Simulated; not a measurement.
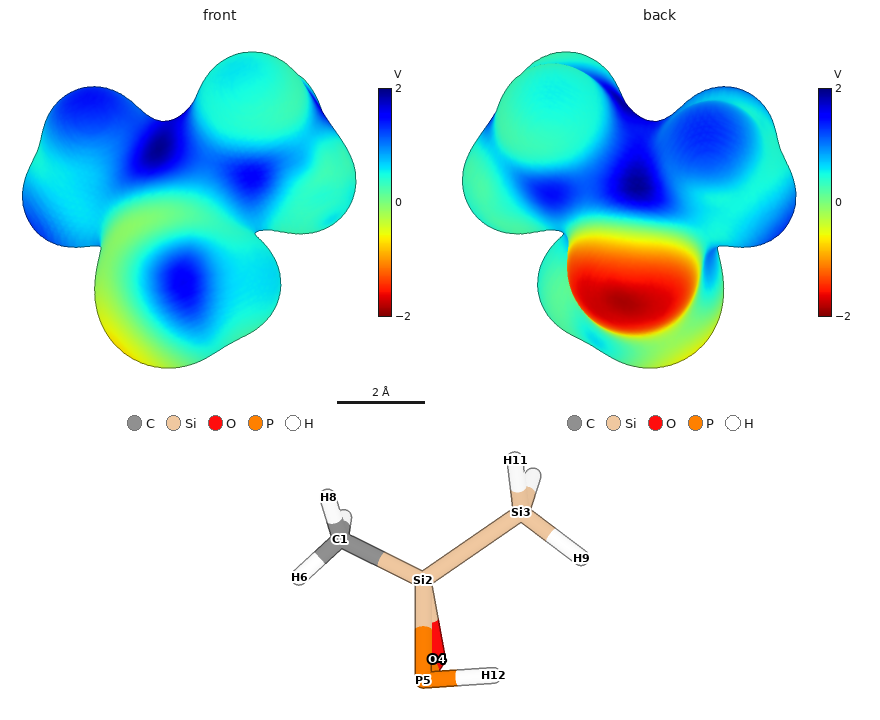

Figure. CH7OPSi2. The molecular electrostatic potential painted on the density surface at 0.004 e/bohr³, seen from the front and from behind; the colour scale runs from red (negative) to blue (positive). The bare structure is drawn below in the same view.

These are results of RKS PBE/def2-SVP, not measurements.

```xyz
12

C    -1.3779    0.1391    1.4347
Si   -0.4007    0.1211   -0.1710
Si    1.8984   -0.3376   -0.0760
O    -0.7854    1.3844   -1.2761
P    -1.4536   -0.0402   -2.1069
H    -2.4443    0.3540    1.2243
H    -0.9871    0.9217    2.1176
H    -1.3054   -0.8391    1.9526
H     2.4690   -0.1849   -1.4584
H     2.6113    0.6000    0.8645
H     2.1275   -1.7470    0.4044
H    -0.2748   -0.4268   -2.8760
```

Q: Which sites attract a positive test charge, and which a negative one?

A: A positive charge is drawn to the negative regions and a negative charge to the positive ones. The most negative region (about −1.8 V) lies over O4, the most positive (about +1.9 V) over Si2 and Si3. O4 is a likely acceptor of a hydrogen bond.

Run time: the PBE/def2-SVP relaxation behind this (12 atoms in its input) took 17 s of wall time on 2 threads of AMD EPYC 9R45 (Zen 5), with a peak memory of 0.26 GiB. The host was shared, so the time is rough. The program was a development build.
